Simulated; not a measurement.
# F3HOSi: molecular dynamics, part 2 of 2

Purpose: to follow the molecule's vibrations and see whether its bonds hold. The start is relaxed first. Runs: 40 steps of 4 fs under a Langevin thermostat at 200 K; 166 steps of 0.5 fs under a Nosé-Hoover thermostat, set from 300 K to 75 K by a schedule; 166 steps of 1 fs under a Langevin thermostat at 500 K. SMILES of the start: O[Si](F)(F)F.

RHF/STO-3G. Earlier steps stand in the parts before.

## Step 10: The output, continued: dynamics from the last frame of an earlier run

Output, continued (excerpt; [...] marks lines left out):

```text
md step    83: t =    83.00 fs  T =   345.2 K  F+E_penalty+E_count = -17802.14603244 eV  E_kin = 0.267735 eV  (23 SCF iters)
[...]
md step   104: t =   104.00 fs  T =   382.4 K  F+E_penalty+E_count = -17802.17705927 eV  E_kin = 0.296609 eV  (23 SCF iters)
[...]
md step   125: t =   125.00 fs  T =   485.4 K  F+E_penalty+E_count = -17802.29228052 eV  E_kin = 0.376480 eV  (23 SCF iters)
[...]
md step   146: t =   146.00 fs  T =   673.6 K  F+E_penalty+E_count = -17802.33243806 eV  E_kin = 0.522401 eV  (24 SCF iters)
[...]
md step   165: t =   165.00 fs  T =   498.4 K  F+E_penalty+E_count = -17802.34334841 eV  E_kin = 0.386543 eV  (25 SCF iters)
[...]
md step   166: t =   166.00 fs  T =   473.2 K  F+E_penalty+E_count = -17802.35031115 eV  E_kin = 0.367005 eV  (47 SCF iters)
Total energy: -17802.35031115 eV, -654.2243070684 hartree
Atom 0 at     0.368804    -0.161591     0.189450 Å, force    -0.638477    -0.679379    -1.053634 eV/Å
Atom 1 at     0.233574     0.152788     1.813647 Å, force    -0.016246     0.250735    -0.550380 eV/Å
Atom 2 at     1.005798     0.713661     2.059614 Å, force    -0.145865    -0.037605     0.146240 eV/Å
Atom 3 at     1.927323    -0.130041    -0.175388 Å, force    -0.331392     0.036609    -0.048038 eV/Å
Atom 4 at    -0.385552     0.885231    -0.815079 Å, force     0.706027    -1.110106     1.302007 eV/Å
Atom 5 at    -0.202585    -1.661837    -0.088538 Å, force     0.425953     1.539746     0.203806 eV/Å
Dipole moment:     0.152711     0.196478     0.084113 e Å
```

Wall time 45 s (1 thread of Intel Xeon 6975P-C (Granite Rapids), shared host); peak memory 0.096 GiB.

## Step 11: The trajectory

One step in 7; energies are changes from step 0:

| time (fs) | T (K) | potential energy change (meV/atom) |
| --- | --- | --- |
| 0.0 | 417 | 0.0 |
| 7.0 | 460 | 4.4 |
| 14.0 | 514 | 31.5 |
| 21.0 | 352 | 31.5 |
| 28.0 | 216 | 58.1 |
| 35.0 | 368 | 46.8 |
| 42.0 | 422 | 42.8 |
| 49.0 | 483 | 40.6 |
| 56.0 | 670 | 14.9 |
| 63.0 | 590 | 30.3 |
| 70.0 | 669 | 33.5 |
| 77.0 | 600 | 31.4 |
| 84.0 | 289 | 50.1 |
| 91.0 | 453 | 47.4 |
| 98.0 | 456 | 35.5 |
| 105.0 | 348 | 34.3 |
| 112.0 | 429 | 19.3 |
| 119.0 | 500 | 25.6 |
| 126.0 | 394 | 23.6 |
| 133.0 | 366 | 20.0 |
| 140.0 | 798 | 3.5 |
| 147.0 | 661 | 5.9 |
| 154.0 | 526 | 21.6 |
| 161.0 | 566 | 16.1 |
| 166.0 | 473 | 6.6 |

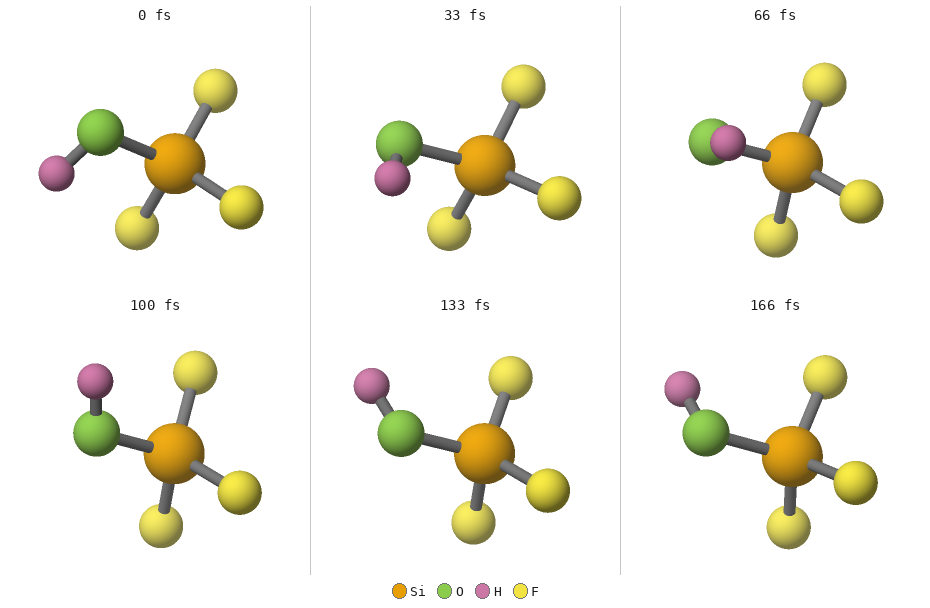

The system at six times, viewed from a chosen angle. Sticks join atoms within a bonding distance in each frame.

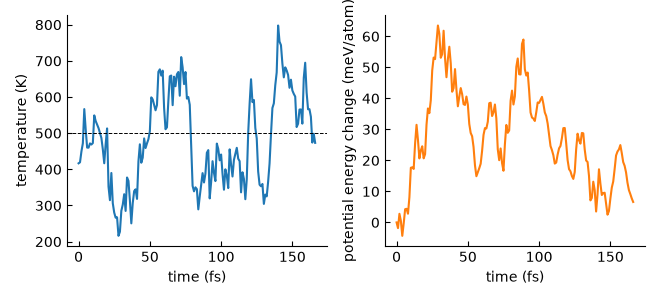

Traces against time; each panel has its own scale. The dashed line is the set temperature.

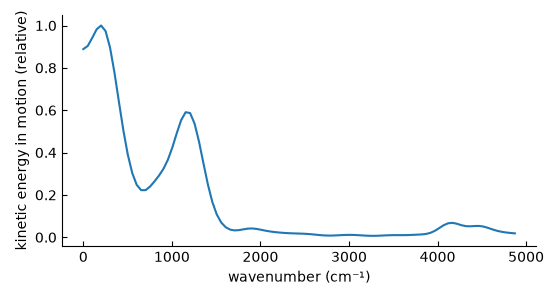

Power spectrum of the mass-weighted velocities; a run of 166 fs resolves no finer than about 400 cm⁻¹.

Maxima of the velocity power spectrum (cm⁻¹, relative height; resolution about 400 cm⁻¹): 200 (100), 1160 (59).

## Step 12: Positions and forces

Positions (Å) and forces (eV/Å):

```xyz
6
time_fs=21.0 T=352 dE=0.1890
Si   -0.028   -0.024    0.044    0.988    0.474   -0.016
O    -0.165    0.183    1.662   -1.613   -0.973    1.461
H    -1.134    0.111    1.969    2.084    0.154   -0.861
F     1.498   -0.068   -0.431   -0.307    0.425    0.467
F    -0.755    1.279   -0.465   -0.334    0.258   -1.124
F    -0.585   -1.350   -0.601   -0.818   -0.338    0.072
6
time_fs=42.0 T=422 dE=0.2569
Si   -0.003   -0.005    0.068   -1.664    0.067    0.775
O    -0.212    0.288    1.708    1.850    0.086   -1.610
H    -0.884   -0.297    2.045   -1.512   -1.297    0.936
F     1.527   -0.045   -0.297    0.594    0.329   -0.159
F    -0.797    1.276   -0.477    0.484   -0.514   -0.873
F    -0.601   -1.375   -0.586    0.247    1.330    0.931
6
time_fs=62.0 T=516 dE=0.1825
Si    0.014    0.002    0.157    0.000    3.456   -1.934
O    -0.163    0.191    1.747   -1.090   -1.698    1.749
H    -0.586   -0.660    2.079    0.580    1.361    0.033
F     1.556   -0.018   -0.181    0.310    0.278   -0.214
F    -0.795    1.182   -0.627    1.224   -0.872    0.895
F    -0.595   -1.270   -0.453   -1.024   -2.524   -0.530
6
time_fs=83.0 T=345 dE=0.2439
Si   -0.002    0.011    0.120    2.303   -2.373    2.737
O    -0.148    0.073    1.819    0.188   -0.713   -1.405
H     0.265   -0.795    2.119   -0.492    1.023   -0.167
F     1.618    0.110   -0.100   -1.855   -0.174   -0.401
F    -0.773    1.073   -0.694   -0.797    1.699   -0.744
F    -0.621   -1.405   -0.334    0.654    0.538   -0.020
6
time_fs=104.0 T=382 dE=0.2128
Si    0.085   -0.065    0.157   -1.486   -1.893    0.797
O    -0.132    0.037    1.777   -0.887    0.611    0.239
H     0.575   -0.263    2.382    0.294   -0.045   -0.692
F     1.633    0.123   -0.086    0.480   -0.338   -0.655
F    -0.730    1.013   -0.671    0.147    0.398    0.199
F    -0.647   -1.463   -0.275    1.452    1.267    0.112
6
time_fs=124.0 T=514 dE=0.0842
Si    0.167   -0.129    0.203   -1.652   -0.027   -0.224
O    -0.038    0.136    1.796    0.356    0.028    1.062
H     0.796    0.393    2.265   -0.552   -0.197   -0.585
F     1.690    0.091   -0.131    0.781   -0.574   -0.376
F    -0.621    0.968   -0.626   -0.039    0.185   -0.115
F    -0.577   -1.503   -0.201    1.106    0.585    0.238
6
time_fs=145.0 T=682 dE=0.0567
Si    0.220   -0.151    0.228    0.630    0.695   -1.765
O     0.115    0.137    1.832    1.404    1.112    0.558
H     0.966    0.658    1.994   -1.390   -0.693    0.467
F     1.774   -0.023   -0.154   -0.500   -0.288    0.125
F    -0.511    0.913   -0.719    0.006   -0.233    0.580
F    -0.360   -1.560   -0.163   -0.149   -0.592    0.035
6
time_fs=166.0 T=473 dE=0.0396
Si    0.369   -0.162    0.189   -0.638   -0.679   -1.054
O     0.234    0.153    1.814   -0.016    0.251   -0.550
H     1.006    0.714    2.060   -0.146   -0.038    0.146
F     1.927   -0.130   -0.175   -0.331    0.037   -0.048
F    -0.386    0.885   -0.815    0.706   -1.110    1.302
F    -0.203   -1.662   -0.088    0.426    1.540    0.204
```

Reading of run 3. Against a set 500 K the second half averages 485 K with a spread of 125 K. No bond forms or breaks.

## Step 13: Summary of results

What follows sums up all 2 parts.

| quantity | value |
| --- | --- |
| relaxation of the start | 6 moves, 0.055 eV lower |
| run 1: length | 40 steps of 4 fs |
| run 1: temperature, first and last step | 167 and 4217474 K |
| run 1: temperature, second half | mean 6477004 K, from 4217474 to 9376916 K |
| run 1: potential energy, second half | +3081 meV/atom from this run's first step |
| run 1: bonds formed or broken | 2 |
| run 2: length | 166 steps of 0.5 fs |
| run 2: temperature, first and last step | 300 and 96 K |
| run 2: temperature, second half | mean 305 K, from 96 to 648 K |
| run 2: potential energy, second half | +25 meV/atom from this run's first step |
| run 2: largest change of the conserved energy | 0.38 meV/atom |
| run 2: bonds formed or broken | 0 |
| run 3: length | 166 steps of 1 fs |
| run 3: temperature, first and last step | 417 and 473 K |
| run 3: temperature, second half | mean 485 K, from 289 to 798 K |
| run 3: potential energy, second half | +24 meV/atom from this run's first step |
| run 3: bonds formed or broken | 0 |

**Reading.** Mean temperatures of the second halves: none that means anything (unstable run), 305 K, 485 K. Bonds changed in run 1 (an artefact of the unstable or too long step). A run of 166 fs with 6 atoms shows the motion but fixes no equilibrium value. The nuclei move classically, without zero-point motion, which matters most for hydrogen. In so small a basis the energies are only a sketch.
